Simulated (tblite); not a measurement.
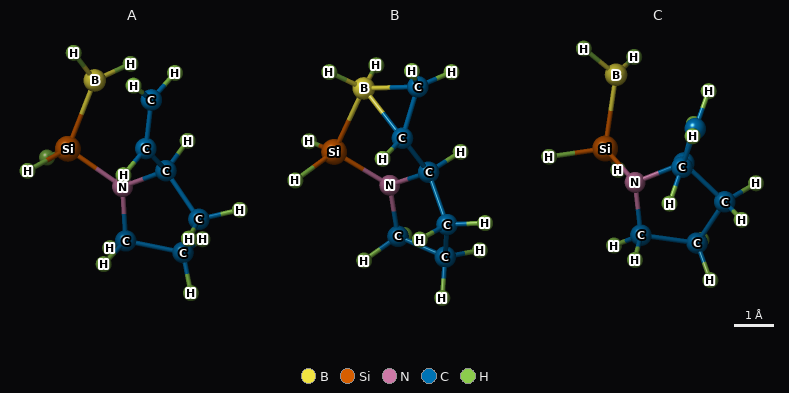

3 geometries from one relaxation of C6H14BNSi, in shuffled order. The picture is a ball-and-stick view, seen from a free direction.

All numbers below come from GFN2-xTB geometry optimisation, gas phase in tblite 0.8.0. 

Question: Order the frames from highest to lowest energy.

Answer: C, A, B. They are steps 0, 174, 252, at +31.8 kcal/mol, +14.2 kcal/mol relative to the last. An H atom moves most after the best rigid fit: 2.28 Å. By element the largest moves are H 2.28 Å, C 1.78 Å, B 1.74 Å, N 0.98 Å, Si 0.77 Å. Near-neighbour distances that change, for instance: B–C 4.718 → 1.711 Å, B–C 4.374 → 1.787 Å, C–Si 3.840 → 2.462 Å, B–Si 1.940 → 2.057 Å. New bonds form: B–C (4.37 → 1.79 Å), B–C (4.72 → 1.71 Å). Among the angles between lasting bonds that change: Si–N–C 110.8° → 131.2°, Si–B–H 115.7° → 97.8°, B–Si–N 115.4° → 100.2°. Among other motions, torsion angles change about C–C by about 40°, C–C by about 20°. Over 252 geometry steps the energy falls by 31.8 kcal/mol.

Run time: the GFN2-xTB geometry optimisation behind this (23 atoms in its input) took 4.4 s (wall time) on one thread of Arm Neoverse N1, with a peak memory of 0.18 GiB. The host was shared, so the time is rough.
